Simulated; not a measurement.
## Geometry relaxation of C3H7AlO (part 1 of 2)

C3H7AlO, computed with RKS CAM-B3LYP-D4/6-31G.

It belongs to a series of runs on one base structure; here: end point B relaxed. Figures and captions count atoms from 1; the log counts them from 0 in places.

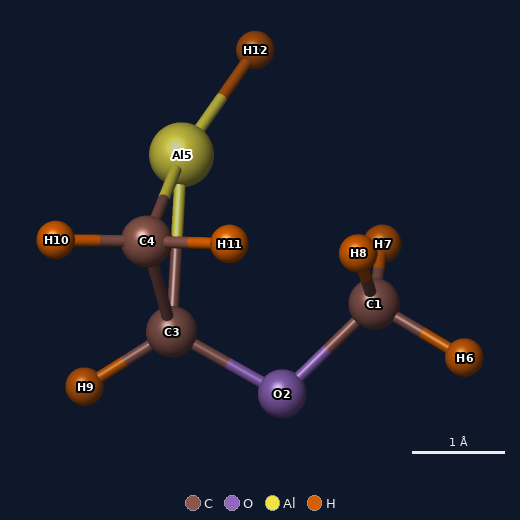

Fig. 1: The starting structure (ball-and-stick view, seen at a tilt; atoms are numbered from 1 in the order of the input). Sticks mark near contacts.

**Results in brief**

| quantity | value |
| --- | --- |
| outcome | converged |
| total energy | −11861.4446 eV |
| mean-field energy | −11861.2482 eV |
| largest force (length of the vector) at the end | 0.015 eV/Å |
| hardware | 1 thread of Arm Neoverse V1, 24 GiB of memory available, shared host |
| wall time | 62 s |
| peak memory | 0.17 GiB |

**Input**
```yaml
crystal:
  periodic: [false, false, false]
  atoms:
    - { symbol: C, position_ang: [-1.4932, -1.1069, 0.3349] }
    - { symbol: O, position_ang: [-0.6938, -0.468, -0.6269] }
    - { symbol: C, position_ang: [0.5196, -0.2147, -0.0268] }
    - { symbol: C, position_ang: [0.42085, 0.60978, 1.32835] }
    - { symbol: Al, position_ang: [0.93604, -1.29689, 1.5909] }
    - { symbol: H, position_ang: [-2.5341, -1.2094, -0.1465] }
    - { symbol: H, position_ang: [-1.1253, -2.0523, 0.6463] }
    - { symbol: H, position_ang: [-1.6522, -0.3838, 1.1997] }
    - { symbol: H, position_ang: [1.36933, 0.20382, -0.66498] }
    - { symbol: H, position_ang: [1.17317, 1.32232, 1.46335] }
    - { symbol: H, position_ang: [-0.66691, 0.78439, 1.54661] }
    - { symbol: H, position_ang: [0.73468, -2.70141, 2.36052] }
basis:
  gaussian: { orbitals: "6-31G" }
hamiltonian:
  xc: cam_b3lyp
  dispersion: d4
relax:
  f_tol: 0.015
  max_steps: 40
output:
  orbitals: {}
```

Run as:
```bash
dft run input.yaml --threads 1 --pin off --max-ram 2048MiB --backend cpu --events-out ev --progress --plain --runs-dir out
```

**What the program printed**
```
The last accepted step is kept in [file] (removed where the run ends without a failure and the disk answers)
Engine: dft, aarch64-unknown-linux-gnu
Functional definition: CAM-B3LYP
  parameter alpha = 0.19
  parameter beta = 0.46
  parameter omega = 0.33/bohr
  parameter ac = 0.81
  exchange = (1 - alpha - beta)*b88_x + beta*b88_x_sr(omega) + alpha*exact_x + beta*exact_x_lr(omega)
  correlation = (1 - ac)*vwn5_c + ac*lyp_c
893 factors; integrals over basis functions are off by at most 1.8e-4 eV
375 factors; integrals over basis functions are off by at most 4.9e-7 eV
mean field evaluation 1: about -11853.9201 eV, gradient 4.8e1 eV
mean field evaluation 2: about -11847.3900 eV, gradient 6.8e1 eV
mean field evaluation 4: about -11860.0456 eV, gradient 4.1e0 eV
mean field evaluation 8: about -11860.0730 eV, gradient 8.2e-2 eV
mean field evaluation 16: about -11860.0731 eV, gradient 1.3e-4 eV
mean field -11860.07309130 eV, -435.8496470590 hartree, gradient 3.5e-5 eV, S^2 0.000000; 0 other end points of the search recorded, 0 dependent functions left out
the calculation of the forces begins
reference -11860.07321231 eV, -435.8496515059 hartree; 23, 23 occupied and 40, 40 virtual orbitals, 893 factors
relax step   1: F+E_penalty+E_count = -11860.28192839 eV  Δ(F+E_penalty+E_count) = +0.000e0 eV  max|allowed force component| = 4.484e0 eV/Å  Δτ_max = 0.0000 Å  (29 SCF iters, accepted)
these checks for a lower state are left out or cut short: starts, cluster_reference, orbital_swaps, neighbouring_geometries, increment
893 factors; integrals over basis functions are off by at most 1.7e-4 eV
375 factors; integrals over basis functions are off by at most 4.9e-7 eV
mean field -11860.88635300 eV, -435.8795338752 hartree, gradient 1.5e-5 eV, S^2 0.000000; 0 other end points of the search recorded, 0 dependent functions left out
[... from here on the field's lines of each further geometry are left out, up to the last ...]
relax step   2: F+E_penalty+E_count = -11861.09257379 eV  Δ(F+E_penalty+E_count) = -8.106e-1 eV  max|allowed force component| = 1.520e0 eV/Å  Δτ_max = 0.1945 Å  (32 SCF iters, accepted)
relax step   3: F+E_penalty+E_count = -11861.30501295 eV  Δ(F+E_penalty+E_count) = -2.124e-1 eV  max|allowed force component| = 4.352e-1 eV/Å  Δτ_max = 0.1948 Å  (33 SCF iters, accepted)
relax step   4: F+E_penalty+E_count = -11861.36960652 eV  Δ(F+E_penalty+E_count) = -6.459e-2 eV  max|allowed force component| = 3.004e-1 eV/Å  Δτ_max = 0.2000 Å  (32 SCF iters, accepted)
relax step   5: F+E_penalty+E_count = -11861.40220892 eV  Δ(F+E_penalty+E_count) = -3.260e-2 eV  max|allowed force component| = 2.965e-1 eV/Å  Δτ_max = 0.1996 Å  (32 SCF iters, accepted)
relax step   6: F+E_penalty+E_count = -11861.41888011 eV  Δ(F+E_penalty+E_count) = -1.667e-2 eV  max|allowed force component| = 2.679e-1 eV/Å  Δτ_max = 0.1702 Å  (31 SCF iters, accepted)
relax step   7: F+E_penalty+E_count = -11861.42922130 eV  Δ(F+E_penalty+E_count) = -1.034e-2 eV  max|allowed force component| = 1.617e-1 eV/Å  Δτ_max = 0.1119 Å  (31 SCF iters, accepted)
relax step   8: F+E_penalty+E_count = -11861.43912589 eV  Δ(F+E_penalty+E_count) = -9.905e-3 eV  max|allowed force component| = 1.249e-1 eV/Å  Δτ_max = 0.1109 Å  (31 SCF iters, accepted)
relax step   9: F+E_penalty+E_count = -11861.44294496 eV  Δ(F+E_penalty+E_count) = -3.819e-3 eV  max|allowed force component| = 7.264e-2 eV/Å  Δτ_max = 0.0599 Å  (31 SCF iters, accepted)
relax step  10: F+E_penalty+E_count = -11861.44186736 eV  Δ(F+E_penalty+E_count) = +1.078e-3 eV  max|allowed force component| = 9.002e-2 eV/Å  Δτ_max = 0.0892 Å  (30 SCF iters, rejected (line search))
relax step  11: F+E_penalty+E_count = -11861.44444854 eV  Δ(F+E_penalty+E_count) = -1.504e-3 eV  max|allowed force component| = 1.808e-2 eV/Å  Δτ_max = 0.0436 Å  (31 SCF iters, accepted)
the calculation of the forces begins
reference -11861.24817767 eV, -435.8928306864 hartree; 23, 23 occupied and 40, 40 virtual orbitals, 893 factors
relax step  12: F+E_penalty+E_count = -11861.44447825 eV  Δ(F+E_penalty+E_count) = -2.972e-5 eV  max|allowed force component| = 1.376e-2 eV/Å  Δτ_max = 0.0056 Å  (26 SCF iters, accepted)
893 factors; integrals over basis functions are off by at most 1.7e-4 eV
375 factors; integrals over basis functions are off by at most 4.8e-7 eV
mean field evaluation 96: about -11861.2481 eV, gradient 1.6e-5 eV
```

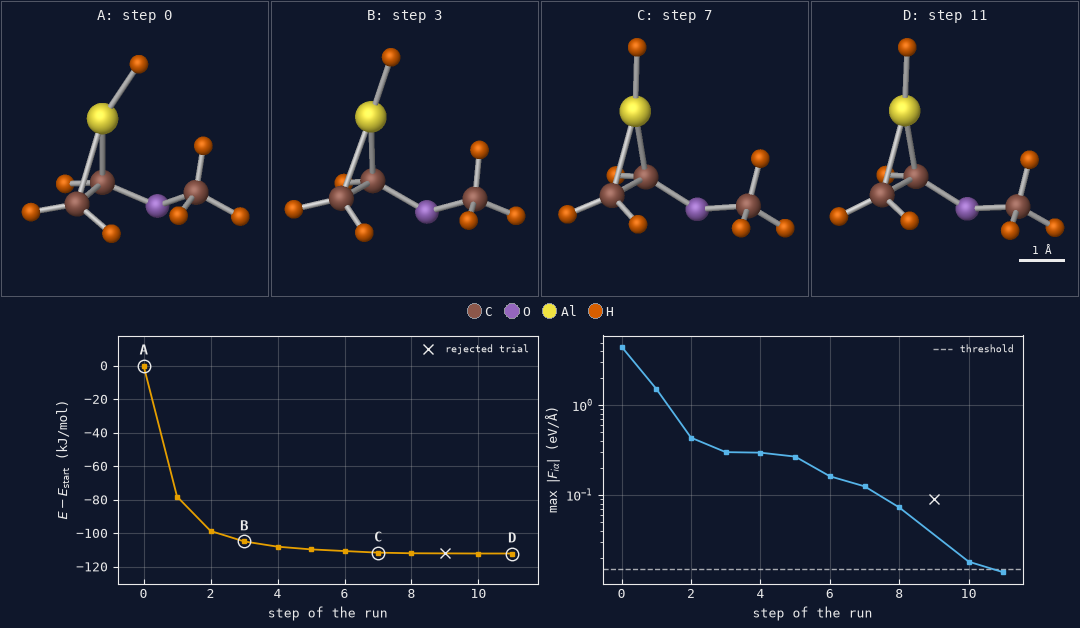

Fig. 2: Frames of the relaxation (ball-and-stick view, seen at a tilt) above the curves, on which the letters mark them (the first geometry is step 0 here and step 1 in the log).

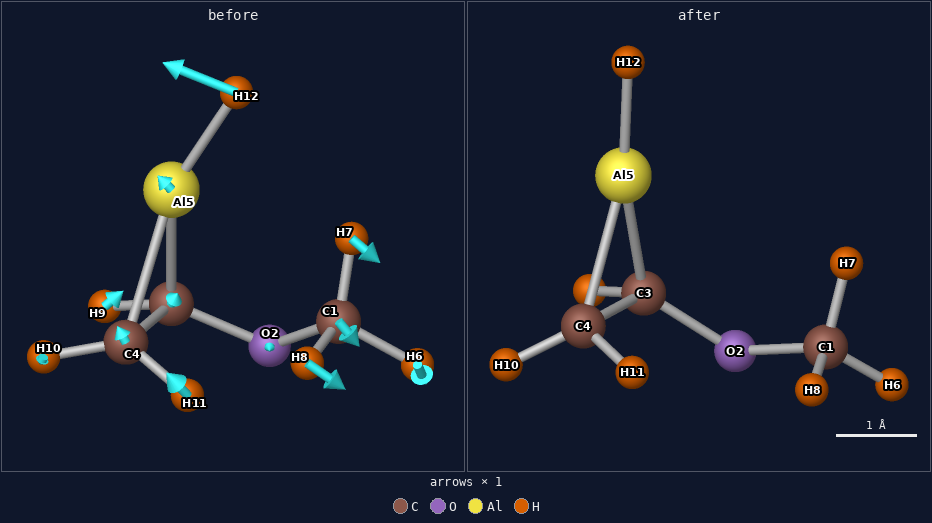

Fig. 3: Before (left) and after (right) the relaxation, at one scale (ball-and-stick view, seen at a tilt). The teal arrows give the displacements, at true length. Over 11 geometry steps the energy falls by 112.2 kJ/mol. The largest force component goes from 4.5 to 0.014 eV/Å. The line search rejected the trial step at point 9 (counted from 0) and went back. The largest move after the best rigid fit is that of H12, 1.01 Å. By element the largest moves are H 1.01 Å, C 0.44 Å, Al 0.26 Å, O 0.09 Å. Among the contacts that change: C1–H6 1.151 → 1.090 Å, C3–H9 1.142 → 1.091 Å, O2–C3 1.377 → 1.423 Å, C4–H10 1.045 → 1.089 Å. Among the angles that change: O2–C3–Al5 116.0° → 132.9°, C3–Al5–H12 146.6° → 162.7°, H10–C4–H11 124.5° → 109.7°. (Atoms are counted from 1 in the order of the input.)

```
mean field -11861.24805255 eV, -435.8928260884 hartree, gradient 1.6e-5 eV, S^2 0.000000; 1 other end points of the search recorded, 0 dependent functions left out
the calculation of the forces begins
reference -11861.24817767 eV, -435.8928306864 hartree; 23, 23 occupied and 40, 40 virtual orbitals, 893 factors
Total energy: -11861.44460337 eV, -435.9000491981 hartree
Atom 0 at    -1.839873    -1.008747     0.101490 Å, force     0.009592    -0.002430     0.006800 eV/Å
Atom 1 at    -0.732685    -0.422617    -0.586512 Å, force    -0.004528    -0.000387    -0.007177 eV/Å
Atom 2 at     0.485694    -0.356463     0.146572 Å, force     0.001728     0.010296    -0.002591 eV/Å
Atom 3 at     0.590806     0.514641     1.441504 Å, force    -0.012065    -0.001217     0.000811 eV/Å
Atom 4 at     1.159323    -1.329793     1.723215 Å, force     0.002899     0.005491    -0.003763 eV/Å
Atom 5 at    -2.644242    -1.117905    -0.625322 Å, force     0.001573     0.001447    -0.002723 eV/Å
Atom 6 at    -1.564219    -2.002604     0.493291 Å, force    -0.002984    -0.002019    -0.000905 eV/Å
Atom 7 at    -2.194065    -0.384963     0.931574 Å, force    -0.001234     0.001128     0.000819 eV/Å
Atom 8 at     1.257550    -0.086542    -0.575002 Å, force     0.000919    -0.013764    -0.004519 eV/Å
Atom 9 at     1.165386     1.436055     1.362328 Å, force     0.003985     0.001304     0.004507 eV/Å
Atom 10 at    -0.377237     0.722053     1.910129 Å, force     0.000311     0.001998     0.007698 eV/Å
Atom 11 at     1.681721    -2.476203     2.682180 Å, force    -0.000197    -0.001848     0.001044 eV/Å
Dipole moment:     0.031045    -0.195667     0.349401 e Å
```

**Trajectory as extended XYZ (Å, eV, eV/Å), 12 frames, from step=1 to step=12**
```
12
Properties=species:S:1:pos:R:3:forces:R:3 step=1 energy=-11860.28193
C    -1.4932   -1.1069    0.3349   -4.4845   2.1188  -0.5146
O    -0.6938   -0.4680   -0.6269   -0.4576  -0.0044  -1.3113
C     0.5196   -0.2147   -0.0268    4.1717   1.0087   0.8088
C     0.4209    0.6098    1.3283   -1.6715  -2.3904  -0.0298
Al    0.9360   -1.2969    1.5909   -0.4227  -0.0813   0.0205
H    -2.5341   -1.2094   -0.1465    1.5672  -0.2591   0.8025
H    -1.1253   -2.0523    0.6463    0.5158  -1.2956   0.2806
H    -1.6522   -0.3838    1.1997   -0.2075  -1.5782  -0.7873
H     1.3693    0.2038   -0.6650   -1.7455  -0.6367   0.2593
H     1.1732    1.3223    1.4633    0.5995   1.6861   0.0874
H    -0.6669    0.7844    1.5466    1.7400   1.0631   0.3563
H     0.7347   -2.7014    2.3605    0.3951   0.3689   0.0277
12
Properties=species:S:1:pos:R:3:forces:R:3 step=2 energy=-11861.09257
C    -1.5824   -1.1149    0.2762   -1.2619   0.8409   0.0125
O    -0.6928   -0.4347   -0.6111   -0.6081  -0.0744  -0.5249
C     0.5522   -0.2193    0.0125    1.5203   0.3594   0.6215
C     0.4828    0.6078    1.3691   -0.4453  -1.1462  -0.0481
Al    0.9325   -1.3074    1.6228   -0.1754   0.2867  -0.0608
H    -2.5606   -1.2506   -0.2154    0.5455  -0.0681  -0.0164
H    -1.1842   -2.0841    0.5762    0.1538  -0.4871  -0.0369
H    -1.7805   -0.5017    1.1811   -0.0176  -0.3945  -0.3106
H     1.3194    0.1854   -0.6745   -0.7707  -0.3239   0.1005
H     1.2312    1.3774    1.4252    0.0922   0.5335   0.0844
H    -0.5458    0.9122    1.6291    0.7127   0.3299   0.0761
H     0.8164   -2.6831    2.4143    0.2545   0.1439   0.1027
```
